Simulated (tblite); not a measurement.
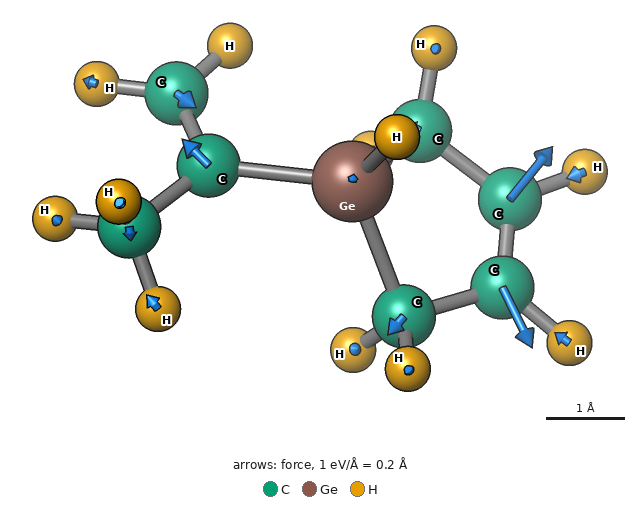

Starting geometry of C7H12Ge with the computed forces as blue arrows. Style: ball-and-stick. Shown at a tilt.

Level of theory: tblite 0.8.0, GFN2-xTB geometry optimisation, gas phase. 

> Is this structure relaxed? If not, where do the atoms go?

It isn't relaxed: the largest force vector, on a C atom, is 5.04 eV/Å. The final displacements have little in common with the starting forces (cosine between the two patterns 0.08). An H atom moves most after the best rigid fit: 1.46 Å. Largest moves by element: H 1.46 Å, C 0.64 Å, Ge 0.09 Å. Some distances before and after: C–Ge 1.893 → 1.978 Å, C–Ge 1.933 → 1.995 Å, C–H 1.140 → 1.082 Å, C–C 1.272 → 1.323 Å. Among the angles between lasting bonds that change: C–Ge–C 106.8° → 116.6°, C–Ge–H 117.0° → 108.6°, C–C–Ge 123.6° → 115.6°. Among other motions, torsion angles change about C–Ge by about 45°, C–Ge by about 45°, C–C by about 40°. Over 141 geometry steps the energy falls by 0.795 eV. The run took 2.2 s on 1 thread of Intel(R) Xeon(R) Processor, on a shared host.
